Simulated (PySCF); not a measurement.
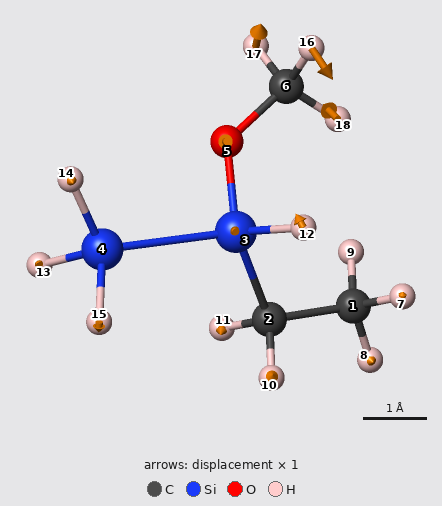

A relaxation of C₃H₁₂OSi₂. The starting structure is drawn; orange arrows show the displacements, at their true length. The two geometries are superimposed by the best rigid fit.

A ball-and-stick model, seen at a tilt.

The start comes from GFN2-xTB.

Theory: PySCF 2.14.0, density-fitted response routines, PBE0-D3(BJ)/def2-SVP geometry optimisation, gas phase. 

Atoms of which element are displaced furthest, and by how much?

Answer. Hydrogen: up to 0.62 Å, against 0.27 Å for oxygen.

What did the optimiser do to the structure, and how much energy did it gain?

Answer. The largest moves after the best rigid fit, 0.62 Å, are those of H16 and H17. Largest moves by element: H 0.62 Å, O 0.27 Å, Si 0.12 Å, C 0.06 Å. Among the contacts that change: Si3–Si4 2.297 → 2.343 Å, Si3–O5 1.630 → 1.673 Å, C2–Si3 1.919 → 1.883 Å, Si4–H13 1.467 → 1.497 Å. Among the angles between lasting bonds that change: Si3–O5–C6 131.8° → 125.9°, Si4–Si3–H12 117.2° → 111.4°, Si3–Si4–H13 115.0° → 110.1°. Among other motions, groups turn about O5–C6 by about 45°. Over 14 geometry steps the energy falls by 4.73 kcal/mol. Largest force component: 1.1 eV/Å at the start, 0.018 eV/Å at the end. The run took of the order of 4 core-minutes on a shared host.
